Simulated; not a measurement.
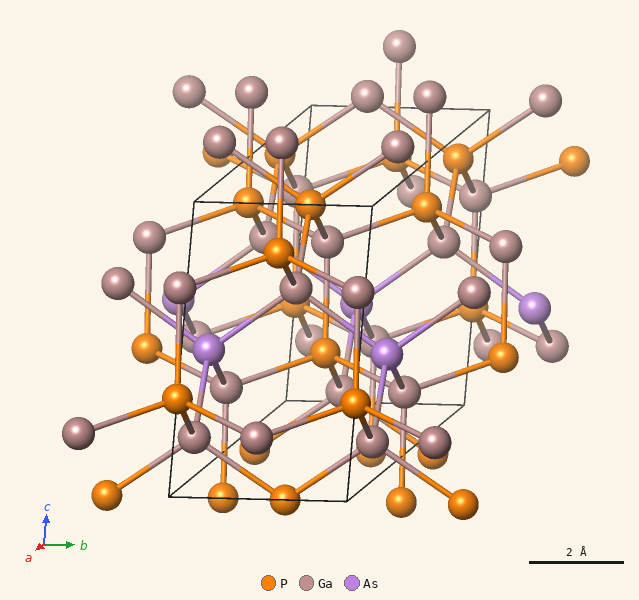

Shown here is a ball-and-stick view of the crystal, taken slightly off an axis. One conventional unit cell is framed, with atoms on its boundary repeated. Bonds that leave the box are completed with the atoms at their other ends.

Ga₄AsP₃, space group Cm (No. 8), a = 14.452 Å, b = 3.881 Å, c = 6.717 Å, α = 90.00°, β = 117.68°, γ = 90.00°. Origin of the cell: a structure type filled with these elements by a generator (whether the compound takes this form wasn't checked). Earlier steps of the study, as a rule a relaxation of our own, may have changed the cell and positions, so they can lie some per cent off the listed ones. The program was used for an electronic-structure calculation on it.

This one geometry was computed with an electronic-structure code (DFT, plane waves, PAW) at four levels of theory: HSE06, PBE0, PBE and r2SCAN. It was relaxed beforehand with r2SCAN.

Which level gives the highest pressure at this volume, and what does that say about its equilibrium volume?

Answer. Highest: PBE (2.5 GPa), which points to the largest equilibrium volume. Lowest, with the smallest volume: r2SCAN (0.0 GPa). Levels within 0.5 GPa of each other can't be told apart.

How does the band gap change with the level of theory?

Answer. PBE: a gap of 1.14 eV, direct; r2SCAN: a gap of 1.51 eV, direct; HSE06: a gap of 1.93 eV, direct; PBE0: a gap of 2.58 eV, direct.

Collect the results in a table.

Answer.
| level | cutoff (eV) | k-mesh of the run's cell | gap (eV) | pressure (GPa) |
| --- | --- | --- | --- | --- |
| HSE06 | 420 | 4×4×4 | 1.93 | 0.7 |
| PBE0 | 420 | 4×4×4 | 2.58 | 0.5 |
| PBE | 420 | 8×8×4 | 1.14 | 2.5 |
| r2SCAN | 500 | 8×8×4 | 1.51 | 0.0 |

Gaps are taken on the k-mesh, the band path or extra points of each run.

Wall time of the runs with 8 atoms in the input: PBE band structure, 31 s; r2SCAN single point, 48 s; PBE0 single point, 5.9 min; HSE06 single point, 6.1 min. They ran on 4 threads of Arm Neoverse V1. Launch command: `dft run input.yaml --threads 4 --pin off --max-ram 6451MiB --backend cpu --events-out ev --progress --plain --runs-dir out`. Each time covers all that its run computed. The hosts were shared, so the times are rough. The program was a development build.
